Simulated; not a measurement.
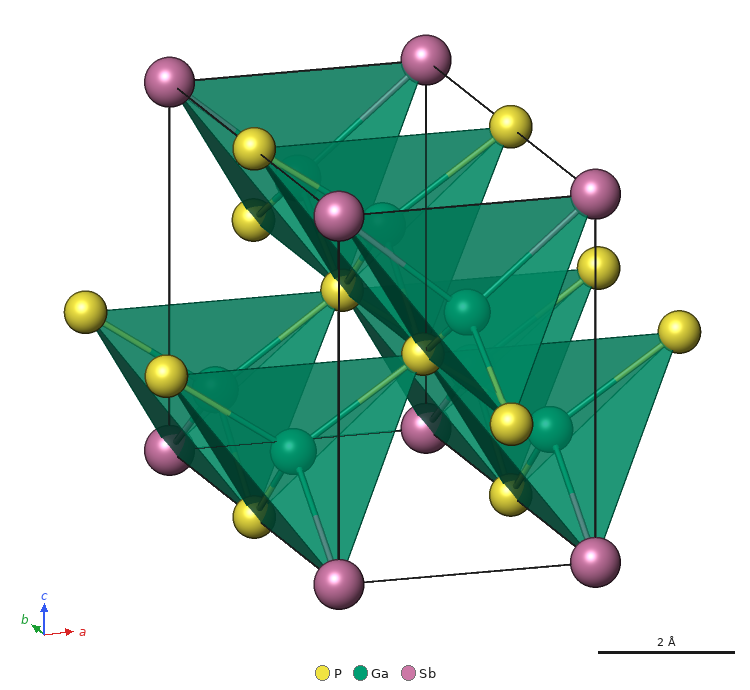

Crystal structure, polyhedral style, seen slightly off an axis. The conventional unit cell is outlined; an atom on or near a face, edge or corner is repeated at each equivalent position. Some neighbours outside the box are added.

Ga₄SbP₃, space group Pmm2 (No. 25), a = 3.973 Å, b = 7.954 Å, c = 5.610 Å, α = 90.00°, β = 90.00°, γ = 90.00°. It goes back to a structure type filled with these elements by a generator (whether the compound takes this form wasn't checked). Earlier steps of the study, as a rule a relaxation of our own, may have changed the cell and positions, so they can lie some per cent off the listed ones. It was the input of a calculation with the program.

This one geometry was computed with an electronic-structure code (DFT, plane waves, PAW) at five levels of theory: PBE0, r2SCAN, HSE06, PBE with spin-orbit coupling and PBE. It was relaxed beforehand with r2SCAN.

**Which level gives the highest pressure at this volume, and what does that say about its equilibrium volume?**

Highest: PBE with spin-orbit coupling (2.3 GPa) and PBE (2.3 GPa), which points to the largest equilibrium volume. Lowest, with the smallest volume: PBE0 (0.3 GPa) and r2SCAN (0.0 GPa). Levels within 0.5 GPa of each other can't be told apart.

**How does the band gap change with the level of theory?**

PBE with spin-orbit coupling: a gap of 0.50 eV, direct; PBE: a gap of 0.52 eV, indirect; r2SCAN: a gap of 0.85 eV, indirect; HSE06: a gap of 1.22 eV, indirect; PBE0: a gap of 1.87 eV, indirect.

**Collect the results in a table.**

| level | cutoff (eV) | k-mesh of the run's cell | gap (eV) | pressure (GPa) |
| --- | --- | --- | --- | --- |
| PBE0 | 420 | 4×2×4 | 1.87 | 0.3 |
| r2SCAN | 500 | 6×4×4 | 0.85 | 0.0 |
| HSE06 | 420 | 4×2×4 | 1.22 | 0.6 |
| PBE with spin-orbit coupling | 420 | 6×4×4 | 0.50 | 2.3 |
| PBE | 420 | 6×4×4 | 0.52 | 2.3 |

Gaps are taken on the k-mesh, the band path or extra points of each run.

Cost: 5 timed runs behind this (inputs of 8 atoms) needed 24 s to 2.9 min of wall time each (median 95 s), on 4 threads of Arm Neoverse V1. For example: r2SCAN single point, 24 s; PBE band structure, 28 s; HSE06 single point, 2.8 min; PBE0 single point, 2.9 min. Launch command: `dft run input.yaml --threads 4 --pin off --max-ram 6451MiB --backend cpu --events-out ev --progress --plain --runs-dir out`. This isn't a like-for-like benchmark. The hosts were shared, and the program was a development build.
